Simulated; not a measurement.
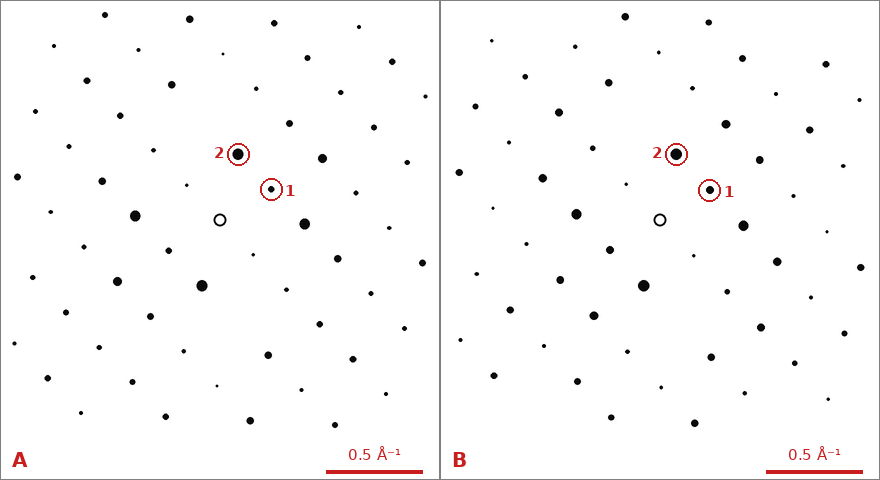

Kinematic electron diffraction patterns (200 kV, B = 0.5 Å², same scale) along [101] of the run's own cell, for the start and the end of one relaxation of YGe with DFT PBE, scalar-relativistic, plane waves, PAW. k mesh 10×10×8. The start is a generated model structure, and the relaxation ends in the nearest stationary point of its symmetry, not necessarily the ground state. Spot 1 is -1 1 1 and spot 2 is -1 0 1 in both.

Start structure:

```
Y Ge
1.0
     2.08261   -5.50336    0.00000
     2.08261    5.50336    0.00000
     0.00000    0.00000    4.10423
Y Ge
2 2
Direct
  0.85475 0.14525 0.25000
  0.14525 0.85475 0.75000
  0.56400 0.43600 0.25000
  0.43600 0.56400 0.75000
```

Q: Which pattern belongs to the start structure, and which to the relaxed one?

A: B is the start: its cell gives d(1) = 3.290 Å, d(2) = 2.825 Å and an angle of 45.1°. A is the relaxed structure, with d(1) = 3.199 Å (-2.8 %), d(2) = 2.813 Å (-0.4 %) and 43.6°.

Q: Name reflections whose intensity changes strongly on relaxation.

A: 3 -3 -3 goes from 15 to 4.9 % of the strongest spot; 2 -1 -2 goes from 39 to 16 % of the strongest spot; 0 3 0 goes from 22 to 9.8 % of the strongest spot.

Q: Summarise the relaxation behind the change.

A: The volume changed by -2.6 % to 22.91 Å³ an atom; with the mean shift removed, the atoms moved by up to 0.23 Å relative to the cell (Ge most); the space group stayed Cmcm (No. 63); the free energy fell by 120 meV an atom. Relaxed cell: a = 5.791 Å, b = 5.791 Å, c = 3.978 Å, α = 90.00°, β = 90.00°, γ = 136.61°.

Run time: the PBE cell relaxation behind this (4 atoms in its input) took 80 s (wall time) on 2 threads of Arm Neoverse V2, with a peak memory of 0.62 GiB. The command was `dft run input.yaml --threads 2 --pin off --max-ram 2662MiB --backend cpu --events-out ev --progress --plain --runs-dir out`. The host was shared with other jobs. The program was a development build.
